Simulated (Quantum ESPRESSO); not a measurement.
# ZrSi3 (Pm-3m): faulty phonon inputs

Aim: a sound run on ZrSi3 (Pm-3m), then inputs with one fault each.

Program: Quantum ESPRESSO 7.5. Level of theory: DFT PBE, scalar-relativistic, plane waves, SPMS norm-conserving pseudopotentials. Results are calculated unless marked as measured.

The structure was built from a prototype and need not be the compound's stable phase.

## (1) Starting point

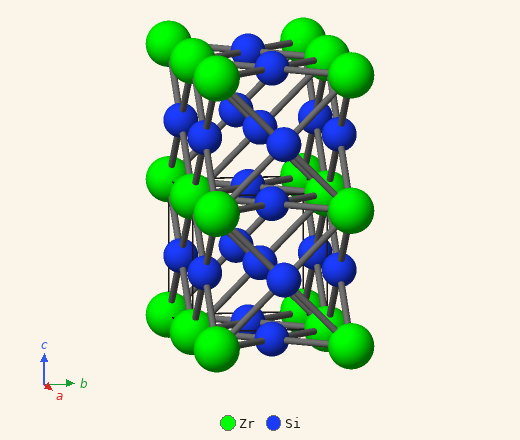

Start, viewed slightly off an axis; zirconium green, silicon blue. 2×1×2 cells are drawn. Some periodic images of atoms are drawn too.

As a file:

```cif
data_structure
_symmetry_space_group_name_H-M 'Pm-3m'
_symmetry_Int_Tables_number 221
_cell_length_a 3.9928
_cell_length_b 3.9928
_cell_length_c 3.9928
_cell_angle_alpha 90.000
_cell_angle_beta 90.000
_cell_angle_gamma 90.000
_cell_volume 63.65
loop_
_atom_site_label
_atom_site_type_symbol
_atom_site_symmetry_multiplicity
_atom_site_Wyckoff_symbol
_atom_site_fract_x
_atom_site_fract_y
_atom_site_fract_z
_atom_site_occupancy
Zr1 Zr 1 a 0.00000 0.00000 0.00000 1
Si1 Si 3 c 0.00000 0.50000 0.50000 1
```

## (2) Self-consistent run for the response

The response is built on this ground state, so it is converged far tighter than an energy would need. Occupations are smeared.

File scf.in:

```
 &control
    calculation='scf',
    prefix='x',
    outdir='./tmp',
    pseudo_dir='./pseudo',
    tprnfor=.true.,
    tstress=.true.,
 /
 &system
    ibrav=1,
    celldm(1)=7.54526724,
    nat=4,
    ntyp=2,
    ecutwfc=60.0,
    occupations='smearing',
    smearing='mv',
    degauss=0.02,
 /
 &electrons
    conv_thr=1.0d-12,
    mixing_beta=0.7,
    electron_maxstep=100,
 /
ATOMIC_SPECIES
 Zr     91.2240  Zr.upf
 Si     28.0850  Si.upf
ATOMIC_POSITIONS crystal
 Zr     0.000000000   0.000000000   0.000000000
 Si     0.000000000   0.500000000   0.500000000
 Si     0.500000000   0.000000000   0.500000000
 Si     0.500000000   0.500000000   0.000000000
K_POINTS automatic
 10 10 10 0 0 0
```

Command:

```sh
$ OMP_NUM_THREADS=1 mpirun -n 4 pw.x -nk 4 -in scf.in > scf.out
```

Log:

```text
[banners, grids, parts of the stress and lines that vanish by symmetry left out]
Program PWSCF v.7.5
     bravais-lattice index     =            1
     lattice parameter (alat)  =       7.5453  a.u.
[...]
kinetic-energy cutoff     =      60.0000  Ry
     charge density cutoff     =     240.0000  Ry
     scf convergence threshold =      1.0E-12
[...]
Exchange-correlation= PBE
                           (   1   4   3   4   0   0   0)
[...]
48 Sym. Ops., with inversion, found
[...]
number of k points=    56  Marzari-Vanderbilt smearing, width (Ry)=  0.0200
[...]
End of self-consistent calculation
[...]
the Fermi energy is    12.8171 ev
!    total energy              =    -127.30960324 Ry
[...]
convergence has been achieved in  12 iterations
[...]
atom    1 type  1   force =     0.00000000    0.00000000    0.00000000
     atom    2 type  2   force =     0.00000000    0.00000000    0.00000000
     atom    3 type  2   force =     0.00000000    0.00000000    0.00000000
     atom    4 type  2   force =     0.00000000    0.00000000    0.00000000
     Total force =     0.000000     Total SCF correction =     0.000000
[...]
total   stress  (Ry/bohr**3)                   (kbar)     P=        0.00
[...]
XML data file, charge density, pseudopotentials, collected wavefunctions

   JOB DONE.
```

Run time: 18 s. Hardware: 4 MPI ranks of Arm Neoverse V1, shared host.

Numbers from this step:

```yaml
volume_per_atom: 15.91 Å³
pressure: 0 GPa
gap_on_the_k_mesh: 0 eV
```

The cell stands at 0 GPa, close enough for phonons.

## (3) Linear response at Γ

At q = 0 one unit cell holds all displacements; symmetry groups them into irreducible representations that are solved one by one. With smeared occupations no response to a homogeneous field can be asked.

File ph.in:

```
phonons
 &inputph
    prefix='x',
    outdir='./tmp',
    fildyn='g.dyn',
    tr2_ph=1.0d-18,
    alpha_mix(1)=0.4,
    nmix_ph=8,
 /
0.000000000000 0.000000000000 0.000000000000
```

Command:

```sh
$ OMP_NUM_THREADS=1 mpirun -n 4 ph.x -nk 4 -in ph.in > ph.out
```

Log:

```text
[banners, grids, parts of the stress and lines that vanish by symmetry left out]
[banner, memory and clock lines left out]
Program PHONON v.7.5

     ./tmp/x.save/

     IMPORTANT: XC functional enforced from input :
     Exchange-correlation= PBE
                           (   1   4   3   4   0   0   0)
     Any further DFT definition will be discarded
     Please, verify this is what you really want

     G-vector sticks info

     Reading collected, re-writing distributed wavefunctions in ./tmp/

     Number and degeneracy of irreps per q-point
       N         xq(1)         xq(2)         xq(3)   N irreps
       1   0.000000000   0.000000000   0.000000000       4
        3   3   3   3

     Calculation of q =    0.0000000   0.0000000   0.0000000

     phonons

     bravais-lattice index     =            1
     lattice parameter (alat)  =       7.5453  a.u.
     unit-cell volume          =     429.5600 (a.u.)^3
     number of atoms/cell      =            4
     number of atomic types    =            2
     kinetic-energy cut-off    =      60.0000  Ry
     charge density cut-off    =     240.0000  Ry
     convergence threshold     =      1.0E-18
     beta                      =       0.4000
     number of iterations used =            8
     Exchange-correlation= PBE
                           (   1   4   3   4   0   0   0)

     celldm(1)=    7.54527  celldm(2)=    0.00000  celldm(3)=    0.00000
     celldm(4)=    0.00000  celldm(5)=    0.00000  celldm(6)=    0.00000

     crystal axes: (cart. coord. in units of alat)
               a(1) = (  1.0000  0.0000  0.0000 )
               a(2) = (  0.0000  1.0000  0.0000 )
               a(3) = (  0.0000  0.0000  1.0000 )

     reciprocal axes: (cart. coord. in units 2 pi/alat)
               b(1) = (  1.0000  0.0000  0.0000 )
               b(2) = (  0.0000  1.0000  0.0000 )
               b(3) = (  0.0000  0.0000  1.0000 )

     Atoms inside the unit cell:

     Cartesian axes

     site n.  atom      mass           positions (alat units)
        1  Zr     91.2240   tau(    1) = (    0.00000    0.00000    0.00000  )
        2  Si     28.0850   tau(    2) = (    0.00000    0.50000    0.50000  )
        3  Si     28.0850   tau(    3) = (    0.50000    0.00000    0.50000  )
        4  Si     28.0850   tau(    4) = (    0.50000    0.50000    0.00000  )

     Computing dynamical matrix for
                    q = (   0.0000000   0.0000000   0.0000000 )

     49 Sym.Ops. (with q -> -q+G )

     G cutoff =  346.0993  (  27081 G-vectors)     FFT grid: ( 40, 40, 40)

     number of k points=    56  Marzari-Vanderbilt smearing, width (Ry)=  0.0200
                       cart. coord. in units 2pi/alat
        k(    1) = (   0.0000000   0.0000000   0.0000000), wk =   0.0020000
        k(    2) = (   0.0000000   0.0000000   0.1000000), wk =   0.0120000
        k(    3) = (   0.0000000   0.0000000   0.2000000), wk =   0.0120000
        [... further k-points left out ...]

     PseudoPot. # 1 for Zr read from file:
     ./pseudo/Zr.upf
     Pseudo is Norm-conserving + core correction, Zval = 12.0
     Using radial grid of 1612 points,  6 beta functions with:
                l(1) =   0
                l(2) =   0
                l(3) =   1
                l(4) =   1
                l(5) =   2
                l(6) =   2

     PseudoPot. # 2 for Si read from file:
     ./pseudo/Si.upf
     Pseudo is Norm-conserving + core correction, Zval =  4.0
     Using radial grid of 1524 points,  6 beta functions with:
                l(1) =   0
                l(2) =   0
                l(3) =   1
                l(4) =   1
                l(5) =   2
                l(6) =   2

     Mode symmetry, O_h (m-3m)  point group:

     Atomic displacements:
     There are    4 irreducible representations

     Representation     1      3 modes -  To be done

     Representation     2      3 modes -  To be done

     Representation     3      3 modes -  To be done

     Representation     4      3 modes -  To be done

     Alpha used in Ewald sum =   2.3000

     Representation #   1 modes #   1   2   3

     Self-consistent Calculation
      iter #   1   av.it.:   6.4
      thresh= 1.000E-02 alpha_mix =  0.400 |ddv_scf|^2 =  1.895E-07
      iter #   2   av.it.:  13.5
      thresh= 4.353E-05 alpha_mix =  0.400 |ddv_scf|^2 =  1.520E-09
      iter #   3   av.it.:  13.8
      thresh= 3.899E-06 alpha_mix =  0.400 |ddv_scf|^2 =  1.616E-10
      iter #   4   av.it.:  14.4
      thresh= 1.271E-06 alpha_mix =  0.400 |ddv_scf|^2 =  4.724E-12
      iter #   5   av.it.:  14.5
      thresh= 2.173E-07 alpha_mix =  0.400 |ddv_scf|^2 =  8.073E-14
      iter #   6   av.it.:  14.7
      thresh= 2.841E-08 alpha_mix =  0.400 |ddv_scf|^2 =  9.441E-15
      iter #   7   av.it.:  14.9
      thresh= 9.716E-09 alpha_mix =  0.400 |ddv_scf|^2 =  2.246E-16
      iter #   8   av.it.:  14.8
      thresh= 1.499E-09 alpha_mix =  0.400 |ddv_scf|^2 =  3.905E-18
      iter #   9   av.it.:  14.4
      thresh= 1.976E-10 alpha_mix =  0.400 |ddv_scf|^2 =  1.302E-19

     End of self-consistent calculation

     Convergence has been achieved

     Representation #   2 modes #   4   5   6

     Self-consistent Calculation
      iter #   1   av.it.:   5.2
      thresh= 1.000E-02 alpha_mix =  0.400 |ddv_scf|^2 =  3.650E-08
      iter #   2   av.it.:  13.2
      thresh= 1.911E-05 alpha_mix =  0.400 |ddv_scf|^2 =  7.268E-10
      iter #   3   av.it.:  13.4
      thresh= 2.696E-06 alpha_mix =  0.400 |ddv_scf|^2 =  1.549E-10
      iter #   4   av.it.:  13.6
      thresh= 1.245E-06 alpha_mix =  0.400 |ddv_scf|^2 =  1.118E-11
      iter #   5   av.it.:  14.0
      thresh= 3.344E-07 alpha_mix =  0.400 |ddv_scf|^2 =  5.523E-14
[...]
End of self-consistent calculation

     Convergence has been achieved

     Representation #   3 modes #   7   8   9

     Self-consistent Calculation
[...]
End of self-consistent calculation

     Convergence has been achieved

     Representation #   4 modes #  10  11  12

     Self-consistent Calculation
[...]
iter #   2   av.it.:  13.5
      thresh= 7.527E-06 alpha_mix =  0.400 |ddv_scf|^2 =  8.922E-10
      iter #   3   av.it.:  14.2
      thresh= 2.987E-06 alpha_mix =  0.400 |ddv_scf|^2 =  4.538E-11
      iter #   4   av.it.:  14.1
      thresh= 6.736E-07 alpha_mix =  0.400 |ddv_scf|^2 =  3.222E-13
      iter #   5   av.it.:  14.6
      thresh= 5.676E-08 alpha_mix =  0.400 |ddv_scf|^2 =  2.031E-14
      iter #   6   av.it.:  14.4
      thresh= 1.425E-08 alpha_mix =  0.400 |ddv_scf|^2 =  1.079E-16
      iter #   7   av.it.:  14.7
      thresh= 1.039E-09 alpha_mix =  0.400 |ddv_scf|^2 =  9.929E-18
      iter #   8   av.it.:  14.2
      thresh= 3.151E-10 alpha_mix =  0.400 |ddv_scf|^2 =  4.025E-20

     End of self-consistent calculation

     Convergence has been achieved

     Number of q in the star =    1
     List of q in the star:
          1   0.000000000   0.000000000   0.000000000

     Diagonalizing the dynamical matrix

     q = (    0.000000000   0.000000000   0.000000000 )

 **************************************************************************
     freq (    1) =      -3.337737 [THz] =    -111.334938 [cm-1]
     freq (    2) =      -3.337737 [THz] =    -111.334938 [cm-1]
     freq (    3) =      -3.337737 [THz] =    -111.334938 [cm-1]
     freq (    4) =       0.022096 [THz] =       0.737032 [cm-1]
     freq (    5) =       0.022096 [THz] =       0.737032 [cm-1]
     freq (    6) =       0.022096 [THz] =       0.737032 [cm-1]
     freq (    7) =       7.560986 [THz] =     252.207341 [cm-1]
     freq (    8) =       7.560986 [THz] =     252.207341 [cm-1]
     freq (    9) =       7.560986 [THz] =     252.207341 [cm-1]
     freq (   10) =       7.900549 [THz] =     263.533950 [cm-1]
     freq (   11) =       7.900549 [THz] =     263.533950 [cm-1]
     freq (   12) =       7.900549 [THz] =     263.533950 [cm-1]
 **************************************************************************

     Mode symmetry, O_h (m-3m)  point group:

     freq (   1-   3) =       -111.3  [cm-1]   --> T_1u G_15  G_4- I
     freq (   4-   6) =          0.7  [cm-1]   --> T_1u G_15  G_4- I
     freq (   7-   9) =        252.2  [cm-1]   --> T_2u G_25  G_5-
     freq (  10-  12) =        263.5  [cm-1]   --> T_1u G_15  G_4- I
```

Run time: 7.3 min. Hardware: 4 MPI ranks.

Read from the output:

| Item | Value |
| --- | --- |
| largest acoustic frequency at the zone centre before the sum rule | 0.74 cm⁻¹ |
| highest optical zone-centre mode (no LO-TO term) | 263.5 cm⁻¹ |
| lowest optical zone-centre mode | -111.3 cm⁻¹ |

The acoustic modes at Γ come out as far as 0.7 cm⁻¹ from zero, where they should vanish, a small numerical error. The lowest optical mode is imaginary, 111i cm⁻¹, an instability at this level and on this k mesh.

## (4) Linear response at Γ: a field response of a metal

It starts from a fresh copy of the ground state of step 2.

Changes to ph.in since step 3:

```diff
@@ -4,4 +4,5 @@
     outdir='./tmp',
-    fildyn='g.dyn',
+    fildyn='b.dyn',
     tr2_ph=1.0d-18,
+    epsil=.true.,
     alpha_mix(1)=0.4,
```

Log:

```text
[banner, memory and clock lines left out]
Program PHONON v.7.5

     ./tmp/x.save/

     IMPORTANT: XC functional enforced from input :
     Exchange-correlation= PBE
                           (   1   4   3   4   0   0   0)
     Any further DFT definition will be discarded
     Please, verify this is what you really want

     G-vector sticks info

     Reading collected, re-writing distributed wavefunctions in ./tmp/

 %%%%%%%%%%%%%%%%%%%%%%%%%%%%%%%%%%%%%%%%%%%%%%%%%%%%%%%%%%%%%%%%%%%%%%%%%%%%%%
     Error in routine phq_readin (1):
     no elec. field with metals
 %%%%%%%%%%%%%%%%%%%%%%%%%%%%%%%%%%%%%%%%%%%%%%%%%%%%%%%%%%%%%%%%%%%%%%%%%%%%%%

     stopping ...
```

Wall time 0.79 s (4 MPI ranks).

The program refused the input: “Error in routine phq_readin (1): no elec. field with metals”.

The fault: a field response of a metal.

A metal screens a static field, so ε∞ and Born charges aren't defined; the key has to go.

## (5) Linear response at Γ: electron-phonon sums without their files

A fault is put into the input on purpose.

It starts from a fresh copy of the ground state of step 2.

Changes to ph.in since step 4:

```diff
@@ -6,5 +6,5 @@
     tr2_ph=1.0d-18,
-    epsil=.true.,
     alpha_mix(1)=0.4,
     nmix_ph=8,
+    electron_phonon='interpolated',
  /
```

Log:

```text
[banner, memory and clock lines left out]
Program PHONON v.7.5

     ./tmp/x.save/

     IMPORTANT: XC functional enforced from input :
     Exchange-correlation= PBE
                           (   1   4   3   4   0   0   0)
     Any further DFT definition will be discarded
     Please, verify this is what you really want

     G-vector sticks info

     Reading collected, re-writing distributed wavefunctions in ./tmp/

 %%%%%%%%%%%%%%%%%%%%%%%%%%%%%%%%%%%%%%%%%%%%%%%%%%%%%%%%%%%%%%%%%%%%%%%%%%%%%%
     Error in routine phq_readin (1):
     El-ph needs a DeltaVscf file
 %%%%%%%%%%%%%%%%%%%%%%%%%%%%%%%%%%%%%%%%%%%%%%%%%%%%%%%%%%%%%%%%%%%%%%%%%%%%%%

     stopping ...
```

Run time: 0.8 s. Hardware: 4 MPI ranks.

The program refused the input: “Error in routine phq_readin (1)”.

The fault: electron-phonon sums without their files.

The sums need a metal and the stored change of the potential (fildvscf).

## (6) Summary of results

| Quantity | Value |
| --- | --- |
| A field response of a metal (ph.x) | refused: Error in routine phq_readin (1): no elec. field with metals |
| Electron-phonon sums without their files (ph.x) | refused: Error in routine phq_readin (1) |

An error message ends the chain for a field response of a metal and electron-phonon sums without their files.

[Host names and launcher messages were left out of these logs when they were recorded.]

[Logs are printed without paths, hosts, clocks, repeated set-up lines and the standing remarks that a program may print on its own settings, such as how far it seeks lower states.]

[Hosts, paths, dates, database ids (printed as entryN), source tags and the programs' standing remarks are cut or masked in the printed files.]
